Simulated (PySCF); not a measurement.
# C₃H₁₂OSSi₂: runs on many settings, part 2 of 4

PySCF 2.14.0. Atoms count from 0. Earlier steps stand in the parts before.

### Step 3. Indirect couplings: B3LYP/pcSseg-1 in tetrahydrofuran

What the job is given:

```
{"job": {"kind": "j", "xc": "B3LYP", "basis": "pcSseg-1", "solvent": "tetrahydrofuran", "scf": {"conv": 1e-07}}, "charge": 0, "multiplicity": 1}
C     -1.541021    -0.251480     1.437877
C     -1.268005    -0.035013    -0.046174
C     -1.493707     1.415795    -0.456902
O      0.073455    -0.370287    -0.317067
Si     0.654695    -1.598213    -1.189043
S      2.751099    -1.264460    -1.051027
Si     2.856788     0.453918     0.239618
H     -0.868321     0.367295     2.026536
H     -2.568054     0.013197     1.673030
H     -1.374554    -1.293432     1.699995
H     -1.925396    -0.688165    -0.635476
H     -1.266665     1.541395    -1.512663
H     -0.839491     2.066224     0.118598
H     -2.527229     1.699908    -0.280077
H      0.331349    -2.897537    -0.609595
H      0.244549    -1.526417    -2.586808
H      2.203014     1.589920    -0.395788
H      4.292907     0.652281     0.350493
H      2.254784     0.134319     1.527011
```

Method: B3LYP/pcSseg-1 indirect spin-spin coupling, non-relativistic, IEF-PCM tetrahydrofuran.

The log of the run:

```text
final grid: 144896 points
cycle   1  E = -1173.9110417725  dE =  5.367e-01  |g| = 7.979e-01  |ddm| = 3.798e+00
cycle   2  E = -1173.7267034322  dE =  1.843e-01  |g| = 1.271e+00  |ddm| = 1.851e+00
cycle   3  E = -1174.0295972883  dE = -3.029e-01  |g| = 1.617e-01  |ddm| = 1.335e+00
cycle   4  E = -1174.0346850269  dE = -5.088e-03  |g| = 4.418e-02  |ddm| = 1.727e-01
cycle   5  E = -1174.0351288910  dE = -4.439e-04  |g| = 4.706e-03  |ddm| = 4.042e-02
cycle   6  E = -1174.0351326479  dE = -3.757e-06  |g| = 1.406e-03  |ddm| = 4.975e-03
cycle   7  E = -1174.0351330726  dE = -4.247e-07  |g| = 4.292e-04  |ddm| = 1.617e-03
cycle   8  E = -1174.0351331203  dE = -4.768e-08  |g| = 8.133e-05  |ddm| = 5.023e-04
converged SCF energy = -1174.0351331203

Indirect spin-spin couplings (Hz)
  i      j    bonds     total        FC       PSO       DSO        SD
  0 C    1 C    1     50.749    51.298    -0.796     0.248         -
  0 C    2 C    2      0.845     1.072    -0.235     0.008         -
  0 C    3 O    2     -4.183    -4.431     0.278    -0.030         -
  0 C    4 Si   3     -0.926    -0.892    -0.075     0.028     0.013
  0 C    7 H    1    141.723   139.709     1.246     0.768         -
  0 C    8 H    1    138.572   136.516     1.351     0.705         -
  0 C    9 H    1    140.284   138.242     1.299     0.743         -
  0 C   10 H    2     -0.233    -0.128    -0.029    -0.076         -
  0 C   11 H    3      7.950     8.040     0.343    -0.433         -
  0 C   12 H    3      3.187     3.191    -0.054     0.050         -
  0 C   13 H    3      0.764     0.768    -0.019     0.015         -
  0 C   18 H    6      0.156     0.064    -0.107     0.199         -
  1 C    2 C    1     51.258    51.815    -0.804     0.247         -
  1 C    3 O    1      7.874     9.239    -1.177    -0.188         -
  1 C    4 Si   2      1.698     1.479     0.217     0.023    -0.021
  1 C    5 S    3     -0.401    -0.294    -0.087    -0.019         -
  1 C    7 H    2     -4.680    -4.674    -0.034     0.028         -
  1 C    8 H    2      0.814     0.761     0.046     0.007         -
  1 C    9 H    2     -4.162    -4.100    -0.075     0.014         -
  1 C   10 H    1    157.732   156.349     0.104     1.280         -
  1 C   11 H    2     -4.281    -4.226    -0.068     0.014         -
  1 C   12 H    2     -4.649    -4.637    -0.038     0.026         -
  1 C   13 H    2      0.867     0.819     0.041     0.007         -
  1 C   14 H    3      0.029     0.061     0.027    -0.059         -
  1 C   15 H    3      0.230     0.258     0.021    -0.048         -
  1 C   17 H    5     -0.183    -0.050     0.140    -0.273         -
  2 C    3 O    2     -5.179    -5.402     0.255    -0.032         -
  2 C    4 Si   3     -1.951    -1.897    -0.099     0.036     0.009
  2 C    7 H    3      3.020     3.026    -0.047     0.042         -
  2 C    8 H    3      0.869     0.870    -0.026     0.025         -
  2 C    9 H    3      8.047     8.137     0.343    -0.433         -
  2 C   10 H    2     -0.453    -0.347    -0.028    -0.078         -
  2 C   11 H    1    140.410   138.382     1.286     0.742         -
  2 C   12 H    1    141.753   139.739     1.248     0.767         -
  2 C   13 H    1    138.628   136.573     1.351     0.703         -
  2 C   16 H    6      0.189     0.088    -0.121     0.223         -
  3 O    4 Si   1    -16.310    -9.528    -7.127     0.080     0.264
  3 O    6 Si   3      6.555     6.208     0.215     0.041     0.091
  3 O    7 H    3     -1.496    -1.379     0.013    -0.129         -
  3 O    8 H    3     -8.762    -8.876    -0.083     0.196         -
  3 O    9 H    3     -1.215    -1.096    -0.017    -0.101         -
  3 O   10 H    2     -1.964    -1.396    -0.543    -0.025         -
  3 O   11 H    3     -1.448    -1.326    -0.006    -0.117         -
  3 O   12 H    3     -1.411    -1.290     0.007    -0.128         -
  3 O   13 H    3     -9.597    -9.703    -0.089     0.194         -
  3 O   14 H    2     -4.783    -4.968     0.052     0.134         -
  3 O   15 H    2     -4.613    -4.808     0.062     0.133         -
  3 O   16 H    4     -1.267    -1.180     0.162    -0.248         -
  3 O   17 H    4     -2.403    -2.500    -0.051     0.147         -
  3 O   18 H    4     -1.319    -1.232     0.159    -0.246         -
  4 Si   5 S    1     16.240    14.107     3.625    -0.024    -1.469
  4 Si   6 Si   2     -1.827    -1.676    -0.047    -0.004    -0.101
  4 Si   7 H    4      0.163     0.207    -0.166     0.156    -0.034
  4 Si   8 H    4     -0.446    -0.443    -0.207     0.214    -0.010
  4 Si  10 H    3     -3.995    -4.006     0.138    -0.120    -0.007
  4 Si  12 H    4      0.233     0.303    -0.196     0.179    -0.052
  4 Si  13 H    4     -0.907    -0.895    -0.215     0.218    -0.015
  4 Si  14 H    1   -234.218  -234.524     1.230    -0.427    -0.497
  4 Si  15 H    1   -234.691  -235.002     1.235    -0.426    -0.498
  4 Si  16 H    3     -0.334    -0.413     0.028     0.023     0.027
  4 Si  17 H    3     -5.709    -5.839    -0.132     0.284    -0.022
  4 Si  18 H    3     -0.502    -0.576     0.038     0.008     0.028
  5 S    6 Si   1     14.217    13.397     2.555    -0.017    -1.717
  5 S   14 H    2      5.274     5.426    -0.107    -0.044         -
  5 S   15 H    2      5.532     5.684    -0.107    -0.044         -
  5 S   16 H    2      1.410     1.365     0.091    -0.046         -
  5 S   17 H    2      9.244     9.245     0.021    -0.023         -
  5 S   18 H    2      1.362     1.321     0.086    -0.045         -
  6 Si   7 H    6     -0.318    -0.309     0.093    -0.117     0.016
  6 Si   8 H    6     -0.216    -0.242    -0.108     0.124     0.009
  6 Si  10 H    5     -0.196    -0.247    -0.157     0.187     0.021
  6 Si  12 H    6     -0.377    -0.374     0.105    -0.129     0.022
  6 Si  13 H    6     -0.271    -0.295    -0.108     0.124     0.009
  6 Si  14 H    3      0.085    -0.058    -0.083     0.194     0.032
  6 Si  15 H    3     -0.175    -0.322    -0.091     0.210     0.028
  6 Si  16 H    1   -229.401  -229.649     1.016    -0.283    -0.486
  6 Si  17 H    1   -210.397  -210.641     0.937    -0.241    -0.453
  6 Si  18 H    1   -228.244  -228.485     1.008    -0.283    -0.483
  7 H    8 H    2    -11.946   -11.915     2.435    -2.466         -
  7 H    9 H    2    -11.534   -11.576     2.334    -2.292         -
  7 H   10 H    3      9.372     9.682     2.320    -2.631         -
  7 H   11 H    4     -0.381    -0.218     1.311    -1.473         -
  7 H   13 H    4     -0.220    -0.157     0.465    -0.529         -
  7 H   15 H    5     -0.185     0.206     0.868    -1.259         -
  7 H   16 H    7      0.209     0.019    -0.396     0.587         -
  7 H   17 H    7     -0.261     0.086     0.105    -0.452         -
  7 H   18 H    7      0.811     0.162    -1.227     1.876         -
  8 H    9 H    2    -11.926   -11.890     2.474    -2.510         -
  8 H   10 H    3      0.966     0.906     0.243    -0.183         -
  8 H   11 H    4      0.167     0.352     1.310    -1.495         -
  8 H   12 H    4     -0.224    -0.172     0.394    -0.446         -
  8 H   13 H    4      0.671     0.463    -1.044     1.252         -
  8 H   14 H    5     -0.151    -0.104     0.563    -0.611         -
  8 H   17 H    7     -0.282     0.035     0.552    -0.869         -
  8 H   18 H    7      0.182     0.075     0.454    -0.347         -
  9 H   10 H    3      3.017     2.912     0.122    -0.017         -
  9 H   11 H    4      2.578     2.785     1.565    -1.772         -
  9 H   12 H    4     -0.359    -0.195     1.322    -1.485         -
  9 H   14 H    5      0.527     0.118    -0.867     1.275         -
  9 H   15 H    5     -0.382     0.003     0.484    -0.869         -
  9 H   17 H    7     -0.362    -0.001     0.346    -0.707         -
  9 H   18 H    7      0.382     0.039    -0.381     0.724         -
 10 H   11 H    3      2.825     2.730     0.163    -0.068         -
 10 H   12 H    3      9.465     9.776     2.318    -2.629         -
 10 H   13 H    3      1.143     1.077     0.206    -0.140         -
 10 H   14 H    4      0.158     0.046    -0.445     0.557         -
 10 H   15 H    4      0.303     0.064    -0.663     0.902         -
 10 H   16 H    6      0.164     0.197     0.714    -0.747         -
 10 H   18 H    6      0.155     0.214     0.768    -0.827         -
 11 H   12 H    2    -11.620   -11.661     2.329    -2.288         -
 11 H   13 H    2    -11.916   -11.875     2.477    -2.518         -
 11 H   14 H    5     -0.423    -0.008     0.622    -1.037         -
 11 H   15 H    5      0.340     0.064    -0.592     0.869         -
 11 H   16 H    7      0.508     0.078    -0.587     1.018         -
 11 H   17 H    7     -0.355     0.002     0.304    -0.661         -
 12 H   13 H    2    -11.866   -11.835     2.441    -2.471         -
 12 H   14 H    5     -0.170     0.187     0.829    -1.185         -
 12 H   15 H    5     -0.166    -0.013     0.573    -0.727         -
 12 H   16 H    7      0.825     0.173    -1.210     1.863         -
 12 H   17 H    7     -0.240     0.113     0.095    -0.448         -
 12 H   18 H    7      0.298     0.039    -0.539     0.799         -
 13 H   15 H    5     -0.158    -0.092     0.552    -0.618         -
 13 H   16 H    7      0.207     0.091     0.475    -0.358         -
 13 H   17 H    7     -0.275     0.043     0.557    -0.875         -
 14 H   15 H    2     24.888    25.996     0.760    -1.867         -
 14 H   16 H    4     -0.349     0.359     0.653    -1.362         -
 14 H   17 H    4     -0.503     0.188     0.549    -1.239         -
 14 H   18 H    4      0.164     0.258     0.050    -0.144         -
 15 H   17 H    4     -0.388     0.319     0.568    -1.276         -
 15 H   18 H    4     -0.434     0.287     0.663    -1.385         -
 16 H   17 H    2      6.832     8.037     0.889    -2.094         -
 16 H   18 H    2      8.286     9.438     0.756    -1.908         -
 17 H   18 H    2      6.454     7.660     0.889    -2.095         -
```

Wall time 79 s (1 thread of Arm Neoverse V1, shared host); peak memory 1 GiB.

The basis is not made for couplings: without tight functions at the nuclei these values are rough.

In short: J(Si4,H14) -234.5 Hz, J(Si6,H16) -222.7 Hz, J(C1,H10) 157.7 Hz (means over like pairs).

### Step 4. Shielding tensors: PBE0/pcSseg-1

The job, as its differences from that of step 3:

```diff
@@ -1,2 +1,2 @@
-{"job": {"kind": "j", "xc": "B3LYP", "basis": "pcSseg-1", "solvent": "tetrahydrofuran", "scf": {"conv": 1e-07}}, "charge": 0, "multiplicity": 1}
+{"job": {"kind": "nmr", "xc": "PBE0", "basis": "pcSseg-1", "pop": true, "scf": {"aux": "def2-universal-jkfit", "guess": "sap"}}, "charge": 0, "multiplicity": 1}
 C     -1.541021    -0.251480     1.437877
```

With the program's defaults for keys left out, this is: GIAO PBE0/pcSseg-1 NMR shielding, non-relativistic, gas phase.

The log of the run:

```text
final grid: 144896 points
cycle   1  E = -1026.1513850432  dE =  1.339e+02  |g| = 1.195e+01  |ddm| = 5.835e+01
cycle   2  E = -615.7921850786  dE =  4.104e+02  |g| = 2.921e+01  |ddm| = 7.452e+01
cycle   3  E = -958.5756552864  dE = -3.428e+02  |g| = 1.677e+01  |ddm| = 4.116e+01
cycle   4  E = -1106.3857101784  dE = -1.478e+02  |g| = 1.113e+01  |ddm| = 1.809e+01
cycle   5  E = -1153.9131189418  dE = -4.753e+01  |g| = 4.671e+00  |ddm| = 2.455e+01
cycle   6  E = -1130.1108290733  dE =  2.380e+01  |g| = 9.872e+00  |ddm| = 2.819e+01
cycle   7  E = -1153.4854849948  dE = -2.337e+01  |g| = 6.230e+00  |ddm| = 1.150e+01
cycle   8  E = -1169.7751490359  dE = -1.629e+01  |g| = 2.523e+00  |ddm| = 1.108e+01
cycle   9  E = -1171.9391597085  dE = -2.164e+00  |g| = 2.481e+00  |ddm| = 7.100e+00
cycle  10  E = -1173.2801289112  dE = -1.341e+00  |g| = 4.387e-01  |ddm| = 4.178e+00
cycle  11  E = -1173.3198701198  dE = -3.974e-02  |g| = 3.230e-01  |ddm| = 8.176e-01
cycle  12  E = -1173.3406550466  dE = -2.078e-02  |g| = 9.046e-02  |ddm| = 2.892e-01
cycle  13  E = -1173.3429745542  dE = -2.320e-03  |g| = 2.673e-02  |ddm| = 1.132e-01
cycle  14  E = -1173.3432055326  dE = -2.310e-04  |g| = 9.789e-03  |ddm| = 4.784e-02
cycle  15  E = -1173.3432298437  dE = -2.431e-05  |g| = 3.434e-03  |ddm| = 1.443e-02
cycle  16  E = -1173.3432326800  dE = -2.836e-06  |g| = 7.645e-04  |ddm| = 3.971e-03
cycle  17  E = -1173.3432328224  dE = -1.425e-07  |g| = 1.766e-04  |ddm| = 1.017e-03
cycle  18  E = -1173.3432328301  dE = -7.642e-09  |g| = 2.916e-05  |ddm| = 1.984e-04
cycle  19  E = -1173.3432328303  dE = -2.160e-10  |g| = 9.904e-06  |ddm| = 4.366e-05
converged SCF energy = -1173.3432328303

GIAO shielding tensors (ppm)
atom      isotropic    diamagn.    paramagn.     s11        s22        s33       span
  0 C      160.479     248.391     -87.912    142.532    153.350    185.555     43.023
  1 C      117.043     240.730    -123.687     85.753    108.032    157.344     71.592
  2 C      160.027     248.261     -88.235    141.799    152.768    185.513     43.714
  3 O      278.650     404.093    -125.443    245.550    265.421    324.978     79.428
  4 Si     365.325     881.870    -516.546    330.974    348.853    416.147     85.173
  5 S      827.995    1060.461    -232.466    675.463    887.625    920.897    245.433
  6 Si     408.152     880.098    -471.946    373.055    404.605    446.795     73.740
  7 H       30.370      31.424      -1.055     27.423     29.340     34.345      6.922
  8 H       30.726      29.667       1.059     26.382     28.232     37.564     11.182
  9 H       30.160      30.773      -0.613     26.142     28.524     35.815      9.673
 10 H       27.791      31.458      -3.667     24.189     27.348     31.835      7.647
 11 H       30.167      30.781      -0.614     26.257     28.448     35.797      9.539
 12 H       30.346      31.477      -1.131     27.471     29.304     34.263      6.792
 13 H       30.725      29.665       1.061     26.416     28.197     37.563     11.147
 14 H       26.162      30.140      -3.978     22.152     24.626     31.710      9.558
 15 H       26.198      30.064      -3.865     22.304     24.466     31.825      9.521
 16 H       27.062      31.017      -3.956     23.262     25.879     32.044      8.782
 17 H       27.161      28.678      -1.517     23.107     24.946     33.430     10.323
 18 H       27.046      31.042      -3.996     23.296     25.794     32.046      8.750
```

It took 46 s on 1 thread of Arm Neoverse V1, shared host; peak memory 0.81 GiB.

Shifts follow as δ = σ(reference) − σ, with reference shieldings (ppm) from runs at the same level and on the same kind of geometry: 1H TMS 31.72, 13C TMS 186.9, 29Si TMS 349.2, 17O H2O 336.1, 33S CS2 504. The references are single molecules in the gas phase, so shifts against H2O, NH3, PH3, H3PO4 or CFCl3 are not on the usual liquid scales and can be off by tens of ppm. Atoms listed in one row are averaged.

| atoms | environment | σ (ppm) | δ (ppm) | δ scaled to CDCl3 |
| --- | --- | --- | --- | --- |
| C1 | sp3 CH bonded to O | 117.0 | 69.9 | 66.3 |
| C0, C2 | methyl carbon | 160.3 | 26.7 | 24.1 |
| H14, H15 | hydrogen on a silicon bonded to O, S | 26.18 | 5.54 | – |
| H16, H17, H18 | hydrogen on a silicon bonded to S | 27.09 | 4.63 | – |
| H10 | hydrogen on an sp3 CH bonded to O | 27.79 | 3.93 | 3.81 |
| H7, H8, H9, H11, H12, H13 | hydrogen on a methyl carbon | 30.42 | 1.30 | 1.33 |
| O3 | oxygen bonded to C, Si | 278.6 | 57.4 | – |
| Si4 | silicon bonded to O, S, 2 H | 365.3 | -16.2 | – |
| Si6 | silicon bonded to S, 3 H | 408.2 | -59.0 | – |
| S5 | sulfur bonded to 2 Si | 828 | -324 | – |

The scaled column applies a straight-line fit of computed shieldings to shifts measured in CDCl3, with any fitted terms for Cl, Br or S neighbours (root-mean-square error 0.16 ppm for H, 1.9 ppm for C).

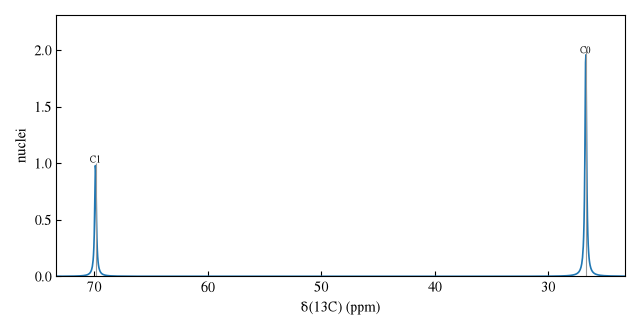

13C lines at the computed shifts, without couplings. Lines are broadened to a width of 0.17 ppm (Lorentzian).

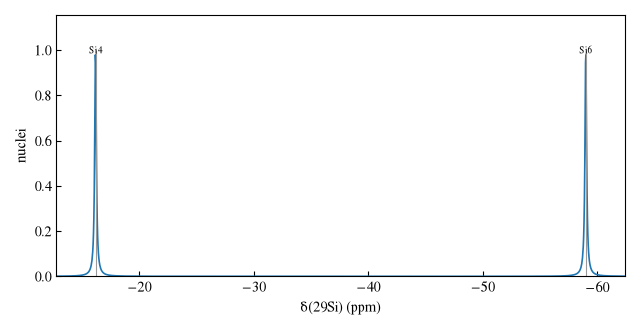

29Si lines at the computed shifts, without couplings. Lines are broadened to a width of 0.17 ppm (Lorentzian).

Charges from the same density, by scheme (e):

| atoms | Mulliken | IAO | Hirshfeld | ESP fit |
| --- | --- | --- | --- | --- |
| C0, C2 | -0.22 | -0.43 | -0.12 | -0.61 |
| C1 | -0.05 | 0.11 | 0.06 | 0.67 |
| O3 | -0.65 | -0.65 | -0.20 | -0.51 |
| Si4 | 0.82 | 0.95 | 0.37 | 0.71 |
| S5 | -0.57 | -0.46 | -0.20 | -0.42 |
| Si6 | 0.50 | 0.57 | 0.29 | 0.32 |

Mulliken charges:

C0 -0.22; C1 -0.05; C2 -0.22; O3 -0.65; Si4 0.82; S5 -0.57; Si6 0.50; H7 0.12; H8 0.11; H9 0.12; H10 0.10; H11 0.12; H12 0.12; H13 0.11; H14 -0.10; H15 -0.10; H16 -0.07; H17 -0.07; H18 -0.07

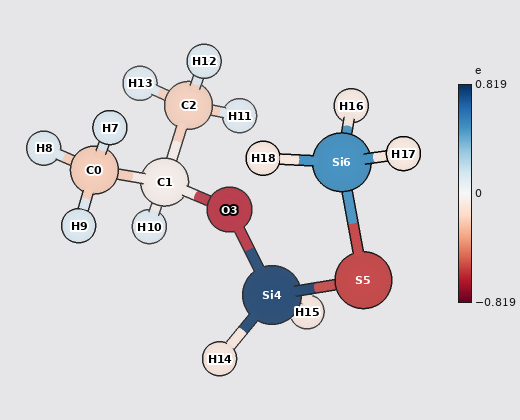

Mulliken charges, as colours on the atoms.

Mayer bond orders: C0–C1 1.03, C1–C2 1.03, C1–O3 0.83, O3–Si4 0.96, Si4–S5 0.98, S5–Si6 0.92.

[end of part 2 of 4]
